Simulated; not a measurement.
# WS2/WSe2 (heterobilayer): band edges against the vacuum level

Wanted: ionisation potential and electron affinity of WS2/WSe2 (heterobilayer) from density functionals and G0W0.

Main program and level: unnamed code; density functionals and G0W0, plane waves, PAW, Coulomb interaction cut off across the vacuum.

### Step 1. The structure

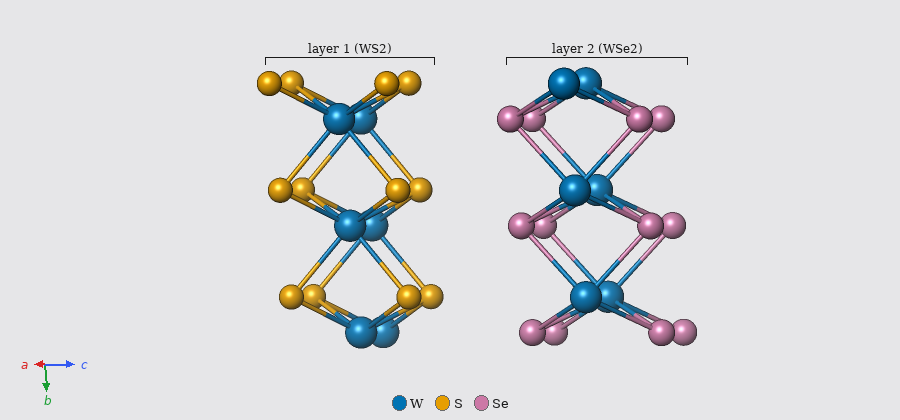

Start, viewed from the side, with the c axis across the page; tungsten blue, sulfur orange, selenium pink. 2×3×1 cells are drawn.

The cell holds 6 atoms: 2 W, 2 S and 2 Se. Cell: a = 3.217 Å, b = 3.217 Å, c = 42.200 Å, α = 90.0°, β = 90.0°, γ = 120.0°. Regions: layer 1 (WS2), 3 atoms (1 W and 2 S); layer 2 (WSe2), 3 atoms (1 W and 2 Se). Vacuum lies along c.

The structure was relaxed with PBE-D3(BJ). In the band run's own cell and settings the largest force is 0.13 eV/Å. The runs that relaxed it are not among those shown. Spin-orbit coupling is left out unless a step names it. The default PAW set here is soft_1. Its files were made with PBE. The Coulomb interaction is cut off across the vacuum.

### Step 2. PBE, 9×9×1 mesh

The cheap functional maps the bands first; the places of the edges decide which points the dearer methods must see.

This step: DFT, PBE, plane waves, PAW.

input.yaml reads:

```yaml
crystal:
  lattice:
    - [3.2170112276, 0.0, 0.0]
    - [-1.6085056138, 2.7860134473, 0.0]
    - [0.0, 0.0, 42.2]
  atoms:
    - { symbol: W, position: [0.3333333333, 0.6666666667, 0.4241978295] }
    - { symbol: S, position: [0.6666666667, 0.3333333333, 0.4610241516] }
    - { symbol: S, position: [0.6666666667, 0.3333333333, 0.3873417109] }
    - { symbol: W, position: [0.6666666667, 0.3333333333, 0.5721357674] }
    - { symbol: Se, position: [0.3333333333, 0.6666666667, 0.6126582891] }
    - { symbol: Se, position: [0.3333333333, 0.6666666667, 0.5316346086] }
  periodic: [true, true, false]
kpoints:
  mp_grid: { grid: [9, 9, 1] }
  band_path:
    path:
      - [0, 0, 0]
      - [0.5, 0, 0]
      - [0.3333333333333, 0.3333333333333, 0]
      - [0, 0, 0]
    npoints: 10
hamiltonian:
  xc: pbe
  pseudopotentials: { kind: paw, paw: { folder: "./paw" } }
scf:
  occupations: { method: fermi_dirac, width: 0.02 }
  n_extra_bands: 6
output:
  eigenvalues: true
  forces: true
  stress: true
  write_density: true
  write_potential: true
  elf: true
  volumetric_format: npy
```

The run is started by

```sh
$ dft run input.yaml --threads 3 --pin off --max-ram 92160MiB --backend cuda --events-out ev --progress --plain --runs-dir out --devices 1 --max-vram 13GiB
```

Numbers of over 12 decimals in the logs are rounded to 6 here.

Log:

```text
scf.n_extra_bands = 6 over 36 filled bands (N_el = 72.0): the run solves 42 bands
GPUs: using 1 of 1 available (devices: 1).
Engine: dft, x86_64-unknown-linux-gnu
Pseudopotentials: kind: paw
Pseudopotential: W, paw, valence charge 14, recommended cutoff 420 eV (normal), <dir>
Pseudopotential: S, paw, valence charge 6, recommended cutoff 420 eV (normal), <dir>
Pseudopotential: Se, paw, valence charge 16, recommended cutoff 420 eV (normal), <dir>
Functional definition: PBE
  parameter kappa = 0.804
  parameter beta = 0.066725
  exchange = pbe_x(kappa = kappa, mu = beta*pi^2/3)
  correlation = pbe_c(beta = beta)
device memory: the entry about to start is reckoned to put 6.1 GiB on a device that reports 52.6 GiB free (of which the cap on the GPU budget leaves the run 13.0 GiB)
GPU FFT provider: cuFFT
GPU libraries: cuBLAS 13.8.2, cuFFT 12.4.0, cuSOLVER 12.3.4
Crystal: 6 atoms, lattice volume = 378.223 Å³
Basis set: ecut = 420 eV, 7521 PW (Γ), exchange–correlation on 48×48×576 points (8 copies of the dense FFT grid, shifted against one another)
Bands: 42, of which v1, the nominal top of the filled ones, is band 36 counted from 1 (35 counted from 0)
Symmetry: 6 space group operations
Space group: P3m1 (ITA 156), of the structure as read, at distance tolerance 7.2e-5 Å
k-points: 12 of 81 (time reversal used)
Non-local potential: W, projectors of the file, l = 0: 3, l = 1: 2, l = 2: 2, l = 3: 1
Non-local potential: S, projectors of the file, l = 0: 2, l = 1: 2, l = 2: 1
Non-local potential: Se, projectors of the file, l = 0: 2, l = 1: 2, l = 2: 3, l = 3: 1
PAW form: soft (Blöchl's): semilocal exchange-correlation on the pseudo side does not see the compensation charge
PAW one-centre angular grid: W, 590 points (default); XC on 64 Gauss nodes
PAW one-centre angular grid: S, 110 points (default); XC on 64 Gauss nodes
PAW one-centre angular grid: Se, 590 points (default); XC on 64 Gauss nodes
Initial wavefunctions: pseudopotential atomic-orbital guess
GPU buffer pool allocated for 165888 grid points (all kernels)
GPU transforms: local potential and band sums: pruned to the plane-wave sphere, on 24×24×288
Functional: x = pbe(κ = 0.804, μ = 0.219515), c = pbe(β = 0.066725)
SCF iter   1: F=—  HF=-33518.868756 eV  |F-HF|=—  |Δ(HF+E_count)|=         —  Δρ=2.25e-2  dr2=2.67e0  ethr=3.10e-3  ⟨swp⟩=15.3  Hψ=3270  notcnv=0
preconditioner: auto → Resta (q_TF=auto, 2.069 Å⁻¹)  ε∞=2.9  [insulator: Δε(μ)=1.177 eV  Ē_g=8.419 eV  σ=0.020 eV  W_gap=1.00  n_scr=26 (ndim 8)  ℏωp=11.5 eV  f_vac=0.687  D(μ)=0.00/eV (n_scr^D=0)  ε∞_Penn≈2.9  vacuum switching on, ρ_ref=5.1e-3 e/Å³]
SCF iter   2: F=—  HF=-33518.255573 eV  |F-HF|=—  |Δ(HF+E_count)|=   6.13e-1  Δρ=1.09e-2  dr2=6.29e-1  ethr=3.10e-3  ⟨swp⟩=3.4  Hψ=967  notcnv=0  defer=19
SCF iter   3: F=—  HF=-33518.179593 eV  |F-HF|=—  |Δ(HF+E_count)|=   7.60e-2  Δρ=6.05e-3  dr2=2.61e-1  ethr=8.74e-4  ⟨swp⟩=3.9  Hψ=1280  notcnv=0  defer=19
SCF iter   4: F=—  HF=-33518.149442 eV  |F-HF|=—  |Δ(HF+E_count)|=   3.02e-2  Δρ=2.04e-3  dr2=3.11e-2  ethr=3.62e-4  ⟨swp⟩=4.4  Hψ=1110  notcnv=0  defer=19
SCF iter   5: F=—  HF=-33518.149677 eV  |F-HF|=—  |Δ(HF+E_count)|=   2.35e-4  Δρ=1.17e-3  dr2=3.26e-2  ethr=4.32e-5  ⟨swp⟩=5.7  Hψ=1102  notcnv=0  defer=17
SCF iter   6: F=—  HF=-33518.147648 eV  |F-HF|=—  |Δ(HF+E_count)|=   2.03e-3  Δρ=6.55e-4  dr2=6.18e-3  ethr=4.32e-5  ⟨swp⟩=3.5  Hψ=743  notcnv=0  defer=17
SCF iter   7: F=—  HF=-33518.147163 eV  |F-HF|=—  |Δ(HF+E_count)|=   4.85e-4  Δρ=1.96e-4  dr2=3.89e-4  ethr=8.58e-6  ⟨swp⟩=2.8  Hψ=777  notcnv=0  defer=17
SCF iter   8: F=—  HF=-33518.147154 eV  |F-HF|=—  |Δ(HF+E_count)|=   9.29e-6  Δρ=1.22e-4  dr2=2.52e-4  ethr=5.40e-7  ⟨swp⟩=3.2  Hψ=1000  notcnv=0  defer=17
SCF iter   9: F=—  HF=-33518.147148 eV  |F-HF|=—  |Δ(HF+E_count)|=   5.15e-6  Δρ=6.02e-5  dr2=2.44e-5  ethr=3.50e-7  ⟨swp⟩=2.7  Hψ=716  notcnv=0  defer=17
SCF iter  10: F=—  HF=-33518.147519 eV  |F-HF|=—  |Δ(HF+E_count)|=   3.71e-4  Δρ=1.81e-5  dr2=1.58e-6  ethr=3.39e-8  ⟨swp⟩=3.5  Hψ=873  notcnv=0  defer=17
SCF iter  11: F=—  HF=-33518.147520 eV  |F-HF|=—  |Δ(HF+E_count)|=   9.18e-7  Δρ=4.73e-6  dr2=1.66e-7  ethr=2.20e-9  ⟨swp⟩=3.2  Hψ=1082  notcnv=0  defer=17
SCF iter  12: F=-33518.147520 eV  HF=-33518.147520 eV  |F-HF|=2.19e-8  |Δ(HF+E_count)|=   1.08e-7  Δρ=2.30e-6  dr2=4.42e-8  ethr=1.39e-10  ⟨swp⟩=29.3  Hψ=6301  notcnv=0
SCF 1 converged in 12 iterations: F = -33518.147520 eV  dr2 = 4.42e-8
[...]
device memory: the entry about to start is reckoned to put 4.0 GiB on a device that reports 49.1 GiB free (of which the cap on the GPU budget leaves the run 13.0 GiB)
NSCF: frozen V_eff on 31 k-points
WARN: The output density's exchange-correlation potential varies sharply where the density is thin. Do not read a vacuum level from v_tot or v_xc, or from such a field of the output density. On a cell that repeats whose density bears no net charge and no dipole along the vacuum's axis use v_es (v_loc + v_h of the components); under efield.dipole_correction with no amplitude use v_es + v_field, which holds any externa [...]
SCF converged after 12 iterations
Free energy (F): -33518.147520 eV
Harris-Foulkes:  -33518.147520 eV  (|F-HF|=2.19e-8)
Internal energy: -33518.147520 eV  (E = F + TS)
E sigma→0 (E₀):  -33518.147520 eV
Fermi energy:    -4.549324 eV
--- Per-component energies (eV) ---
  E_band       = -2278.251128
  E_kinetic    = 1279.280407
  E_local      = -361739.617344  (includes V_loc(G=0)·N_el)
  E_nonlocal   = -690.163019
  E_hartree    = 180201.035025
  E_xc         = -884.957062
  E_vxc        = -811.127674  (∫ρ·V_xc dr)
  E_paw        = -22632.053569  (= ΣΔE_a)
  E_vpaw       = -718.672193  (= ΣTr[D̂ρ^β])
  E_aug_tail   = -0.000422  (compensation charges beyond the density's cutoff)
  E_ewald      = 170948.328462
  E_smearing   = -0.000000  (= −TS)
  E_closure    = 0.000000  (closes the sum)
  Σ components = -33518.147520   (vs F -33518.147520, Δ=0.00e0)
--- Forces (eV/Å), atoms counted from 1 ---
  atom   1  W      0.00000000     0.00000000    -0.09008427
  atom   2  S      0.00000000    -0.00000000    -0.02311435
  atom   3  S      0.00000000     0.00000000    -0.11300579
  atom   4  W      0.00000000    -0.00000000     0.07473365
  atom   5  Se     0.00000000     0.00000000     0.13216620
  atom   6  Se     0.00000000     0.00000000     0.01930608
  max |Σ_I F_I| component: 1.52e-6 eV/Å
--- 2D stress c σ (N/m, compression-positive) ---
        4.305575      -0.000000       0.000000
        0.000000       4.305575       0.000000
        0.000000       0.000000       0.000000
  P = ½ c Tr σ = 4.3056 N/m
--- Band table (eV; the first three rows and the last of 12) ---
  k-point 0: bands = [... 32 lower, -5.9986, -5.9986, -5.8489, -5.1046, -2.9244, -2.9244, -2.7338, -2.7338, ... 2 higher]
  k-point 1: bands = [... 32 lower, -6.3262, -6.1223, -5.8706, -5.3737, -3.0607, -2.9984, -2.9049, -2.5716, ... 2 higher]
  k-point 2: bands = [... 32 lower, -6.6339, -6.4865, -6.3225, -5.9874, -3.4385, -3.1895, -3.0298, -2.6923, ... 2 higher]
  k-point 11: bands = [... 32 lower, -7.9150, -7.5714, -5.7534, -5.0388, -4.0602, -3.0599, -2.7233, -2.0399, ... 2 higher]
```

Wall time 16 s (1 × NVIDIA H100 80GB HBM3 (shared by 6 runs) with 3 threads of AMD EPYC 7R13 (Zen 3), shared host); peak memory 1.1 GiB.

The column dr2 measures how far the density is from self-consistency, as an energy; F and HF (Harris–Foulkes) agree once it is small.

This step gave:

| Quantity | Value |
| --- | --- |
| filled bands | 36 |
| gap | 0.9786 eV |
| valence top at | K |
| conduction bottom at | K |
| least direct gap | 0.9786 eV |
| cell height | 42.2 Å |
| thickness between outer atoms | 9.508 Å |
| ionisation potential (top face) | 4.991 eV |
| electron affinity (top face) | 4.012 eV |

The gap is direct, at (0.333, 0.333, 0.000).

The planar mean of the electrostatic potential energy oscillates, so the rows of the table below give means over windows of 2 Å about each position, cut where the curve ends. Its maxima inside the range that stand out by 2 % of the span (Å: eV): -4.1: -12.4, -2.3: -12.5, -0.1: -1.09. Its minima: -4.5: -14.1, -3.2: -20.0, -1.8: -14.1, 3.1: -19.2.

Planar mean of the electrostatic potential energy against height above the sheet's middle; means over each step:

```tsv
height above the sheet's middle (Å)	planar mean of the electrostatic potential energy (eV)
-10	0.0477
-8	0.0400
-6	-3.04
-4	-15.5
-2	-13.6
0	-3.72
2	-12.1
4	-12.5
6	-3.05
8	-0.0600
10	-0.0478
```

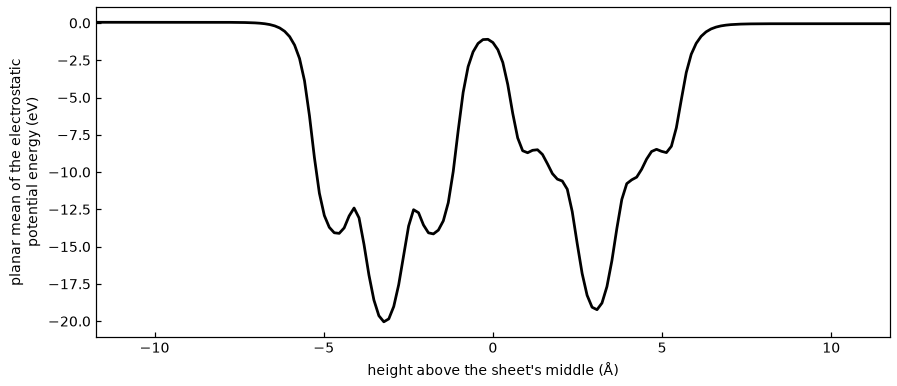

Planar mean of the electrostatic potential energy against height above the sheet's middle.

### Step 3. HSE06, 9×9×1 mesh

The screened hybrid is the usual rung above semilocal functionals: a quarter of exact exchange, cut off beyond a few ångström.

This step: DFT, HSE06, plane waves, PAW.

Changes to input.yaml since step 2:

```diff
@@ -16,13 +16,9 @@
   band_path:
-    path:
-      - [0, 0, 0]
-      - [0.5, 0, 0]
-      - [0.3333333333333, 0.3333333333333, 0]
-      - [0, 0, 0]
-    npoints: 10
+    path: [[0.0, 0.0, 0.0], [0.5, 0.0, 0.0], [0.3333333333, 0.3333333333, 0.0]]
+    npoints: 1
 hamiltonian:
-  xc: pbe
+  xc: hse06
   pseudopotentials: { kind: paw, paw: { folder: "./paw" } }
 scf:
-  occupations: { method: fermi_dirac, width: 0.02 }
+  occupations: { method: fixed }
   n_extra_bands: 6
@@ -30,7 +26 @@
   eigenvalues: true
-  forces: true
-  stress: true
-  write_density: true
-  write_potential: true
-  elf: true
-  volumetric_format: npy
```

Log:

```text
[...]
GPUs: using 1 of 1 available (devices: 1).
[...]
davidson cushion auto → on  (no smearing: the cushion is to keep the highest requested band from converging to the state above it; pin scf.eigensolver.cushion to override)
[...]
GPU FFT provider: cuFFT
GPU libraries: cuBLAS 13.8.2, cuFFT 12.4.0, cuSOLVER 12.3.4
Crystal: 6 atoms, lattice volume = 378.223 Å³
Basis set: ecut = 420 eV, 7521 PW (Γ)
Bands: 42, of which v1, the nominal top of the filled ones, is band 36 counted from 1 (35 counted from 0)
[... 1 set-up line left out ...]
[...]
k-points: 12 of 81 (time reversal used)
[...]
GPU buffer pool allocated for 165888 grid points (all kernels)
[...]
iter 1 solved again at ethr=3.57e-3 eV; its pass at ethr=1.00e-1 eV (dr2=2.57e0 eV) is discarded
[...]
NSCF: frozen V_eff on 3 k-points
hybrid SCF converged: 2 outer / 15 inner (+13 warm-up), last move |dexx| = 2.87e-6 eV, tail = 1.14e-7 eV
Stability not checked: this state was not tested for a lower state beside it, because the functional holds exact exchange (a hybrid, or Hartree-Fock), whose exchange loop this test does not read (fock_operator; see scf.lower_state_search)
Free energy (F): -33524.030573 eV
Frozen-core exchange: fock
[...]
Internal energy: -33524.030573 eV  (E = F + TS)
E sigma→0 (E₀):  -33524.030573 eV
Fermi energy:    -5.410714 eV
[...]
--- Band table (eV; the first three rows and the last of 12) ---
  k-point 0: bands = [... 32 lower, -6.5014, -6.5014, -6.3112, -5.5024, -2.6315, -2.6315, -2.4739, -2.4739, ... 2 higher]
  k-point 1: bands = [... 32 lower, -6.8690, -6.6773, -6.3505, -5.8032, -2.8182, -2.7187, -2.6667, -2.2410, ... 2 higher]
  k-point 2: bands = [... 32 lower, -7.2737, -7.1118, -6.8627, -6.4888, -3.2522, -2.9795, -2.8066, -2.3878, ... 2 higher]
  k-point 11: bands = [... 32 lower, -8.7486, -8.3182, -6.1690, -5.4107, -4.0245, -2.9093, -2.4426, -1.6718, ... 2 higher]
  the weakly bound empty levels are not read free of the cell's end (exact_exchange)
```

Elapsed: 87 s, on 1 × NVIDIA H100 80GB HBM3 (shared by 6 runs) with 3 threads; peak memory 2 GiB.

Numbers from this step:

```yaml
gap: 1.386 eV
valence_top_at: K
conduction_bottom_at: K
least_direct_gap: 1.386 eV
cell_height: 42.2 Å
thickness_between_outer_atoms: 9.508 Å
ionisation_potential_top_face: 5.381 eV
electron_affinity_top_face: 3.995 eV
exact_exchange_fraction: 0.25
```

The gap stands +0.41 eV against PBE.

### Step 4. G0W0@PBE, 339 bands, 9×9×1 mesh

Now the one-shot GW correction: screening in the RPA, then the self-energy of the levels asked for.

This step: G0W0 on PBE, plane waves, PAW.

Changes to input.yaml since step 3:

```diff
@@ -15,7 +15,4 @@
   mp_grid: { grid: [9, 9, 1] }
-  band_path:
-    path: [[0.0, 0.0, 0.0], [0.5, 0.0, 0.0], [0.3333333333, 0.3333333333, 0.0]]
-    npoints: 1
 hamiltonian:
-  xc: hse06
+  xc: pbe
   pseudopotentials: { kind: paw, paw: { folder: "./paw" } }
@@ -23,4 +20,7 @@
   occupations: { method: fixed }
-  n_extra_bands: 6
-output:
-  eigenvalues: true
+gw:
+  n_empty_bands: 303
+  ecut_chi: 50
+  qp_bands: [v2, c2]
+  qp_kpoints: band_edges
+  screening: { model: contour_deformation }
```

Log:

```text
GPUs: using 1 of 1 available (devices: 1).
[...]
GPU FFT provider: cuFFT
GPU libraries: cuBLAS 13.8.2, cuFFT 12.4.0, cuSOLVER 12.3.4
Crystal: 6 atoms, lattice volume = 378.223 Å³
Basis set: ecut = 420 eV, 7521 PW (Γ)
Bands: 44, of which v1, the nominal top of the filled ones, is band 36 counted from 1 (35 counted from 0)
[... 1 set-up line left out ...]
[...]
k-points: 12 of 81 (time reversal used)
[...]
1    38     -2.9983   -13.7672    -3.7336   -18.2757  0.7477    -2.2068    -2.2233  root
[...]
11    35     -5.7533   -18.7376     0.6754   -18.1540  0.7482    -5.6617    -5.6615  root
    11    36     -5.0386   -18.3547     0.7294   -17.6838  0.7504    -4.9803    -4.9802  root
    11    37     -4.0602   -15.7759    -3.1884   -19.7055  0.7489    -3.3071    -3.3190  root
    11    38     -3.0597   -15.7499    -3.4940   -19.9659  0.7463    -2.3256    -2.3376  root
[key lines of the parts left out:]
SCF converged after 12 iterations
Free energy (F): -33518.147569 eV
Fermi energy:    -5.038641 eV
```

Run time: 68 s. Hardware: 1 × NVIDIA H100 80GB HBM3 (shared by 6 runs) with 3 threads; peak memory 2 GiB.

Numbers from this step:

| Quantity | Value |
| --- | --- |
| bands summed | 339 |
| plane waves in the screening matrix | 283 |
| G0W0 gap on the mesh | 1.661 eV |
| k of the valence top | 0.3333, 0.3333, 0 |
| k of the conduction bottom | 0.3333, 0.3333, 0 |
| starting gap on the mesh | 0.9785 eV |
| least direct G0W0 gap on the computed points | 1.661 eV |

The gap on the mesh goes from 0.98 eV to 1.66 eV, a correction of +0.68 eV. Between the two edge states, bare exchange in place of the xc potential would open the gap by 4.60 eV, and correlation takes back 3.92 eV.

### Step 5. G0W0@PBE, 769 bands, 9×9×1 mesh

Another rung: the empty bands reach about as high as the screening cutoff, so the two stay in balance.

Changes to input.yaml since step 4:

```diff
@@ -20,5 +20,6 @@
   occupations: { method: fixed }
+  convergence: { dr2_threshold: 1.0e-10 }
 gw:
-  n_empty_bands: 303
-  ecut_chi: 50
+  n_empty_bands: 733
+  ecut_chi: 90.0
   qp_bands: [v2, c2]
```

Log:

```text
GPUs: using 1 of 1 available (devices: 1).
[...]
GPU FFT provider: cuFFT
GPU libraries: cuBLAS 13.8.2, cuFFT 12.4.0, cuSOLVER 12.3.4
Crystal: 6 atoms, lattice volume = 378.223 Å³
Basis set: ecut = 420 eV, 7521 PW (Γ)
Bands: 44, of which v1, the nominal top of the filled ones, is band 36 counted from 1 (35 counted from 0)
[... 1 set-up line left out ...]
[...]
k-points: 12 of 81 (time reversal used)
[...]
1    38     -2.9981   -13.7672    -4.0175   -18.2758  0.7418    -2.5010    -2.5070  root
[...]
11    35     -5.7531   -18.7374     0.3966   -18.1539  0.7429    -5.9406    -5.9400  root
    11    36     -5.0387   -18.3548     0.4523   -17.6839  0.7455    -5.2581    -5.2574  root
    11    37     -4.0599   -15.7758    -3.4820   -19.7055  0.7423    -3.6083    -3.6122  root
    11    38     -3.0597   -15.7499    -3.7944   -19.9659  0.7396    -2.6344    -2.6381  root
[key lines of the parts left out:]
SCF converged after 17 iterations
Free energy (F): -33518.147569 eV
Fermi energy:    -5.038652 eV
```

Elapsed: 2.3 min, on 1 × NVIDIA H100 80GB HBM3 (shared by 6 runs) with 3 threads; peak memory 3.8 GiB; 2.7 min of CPU time.

This step gave:

- bands summed: 769
- plane waves in the screening matrix: 791
- G0W0 gap on the mesh: 1.645 eV
- k of the valence top: 0.3333, 0.3333, 0
- k of the conduction bottom: 0.3333, 0.3333, 0
- starting gap on the mesh: 0.9788 eV
- least direct G0W0 gap on the computed points: 1.645 eV

Against the run with 9×9×1 mesh, 303 empty bands, screening to 50 eV, the gap moves by −0.016 eV.

### Step 6. Edges on one scale

Energies in eV below the vacuum level of the top face. Times are wall times on 1 × NVIDIA H100 80GB HBM3 (shared by 6 runs) with 3 threads of AMD EPYC 7R13 (Zen 3), shared host. The host was busy with other work, so they are no guide to cost.

```tsv
level	mesh	ionisation potential	electron affinity	difference	time
PBE	9×9×1	4.99	4.01	0.98	16 s
HSE06	9×9×1	5.38	3.99	1.39	87 s
G0W0@PBE, 339 bands	9×9×1	4.93	3.27	1.66	68 s
G0W0@PBE, 769 bands	9×9×1	5.21	3.56	1.65	2.3 min
```

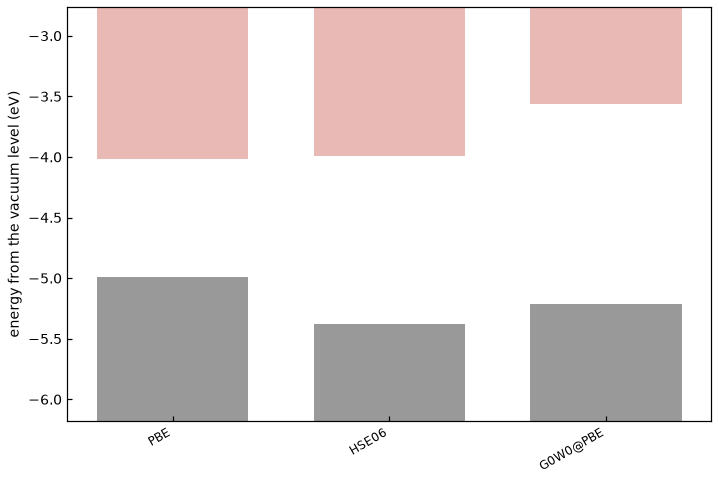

Valence (lower) and conduction (upper) bands against the vacuum level.

### Step 7. What came out

```yaml
pbe: IP 4.99 eV, EA 4.01 eV
hse06: IP 5.38 eV, EA 3.99 eV
g0w0_pbe_769_bands_short_of_the_band_limit: IP 5.21 eV, EA 3.56 eV
estimated_g0w0_limit: IP 5.43 eV, EA 3.80 eV
known_limits: not at the basis limit; coarse mesh for a sheet; no spin-orbit coupling
```

**Reading.** From 339 to 769 bands the ionisation potential grows by +0.28 eV while the gap changes by −0.02 eV. A line in one over the bands estimates limits of 5.43 eV and 3.80 eV. Against PBE, G0W0 at that limit moves the valence edge by −0.44 eV and the conduction edge by +0.22 eV. The sheet has a dipole: the vacuum levels of its two faces differ (by 0.10 eV in one of the runs), so the bottom face's values shift. Absolute G0W0 levels, the valence edge above all, usually converge more slowly with bands than the gap, and all values hold for this one mesh. The mesh in the plane is coarse for a sheet; gap and any exciton binding can still move on denser ones. The many-body steps are scalar-relativistic: spin-orbit coupling is not in them.

[Paths, hosts, dates, memory and timing lines, banners, echoed tables and standing remarks are left out of the program output.]

[Logs are printed without paths, hosts, clocks, repeated set-up lines and the standing remarks that a program may print on its own settings, such as how far it seeks lower states.]

[Runs of the session that timed out or met a known fault of the program may be left out.]

[Cells called generated may have been cut or substituted from an entry of the Crystallography Open Database or the Materials Project.]

[Hosts, paths, dates, database ids (printed as entryN), source tags and the programs' standing remarks are cut or masked in the printed files.]
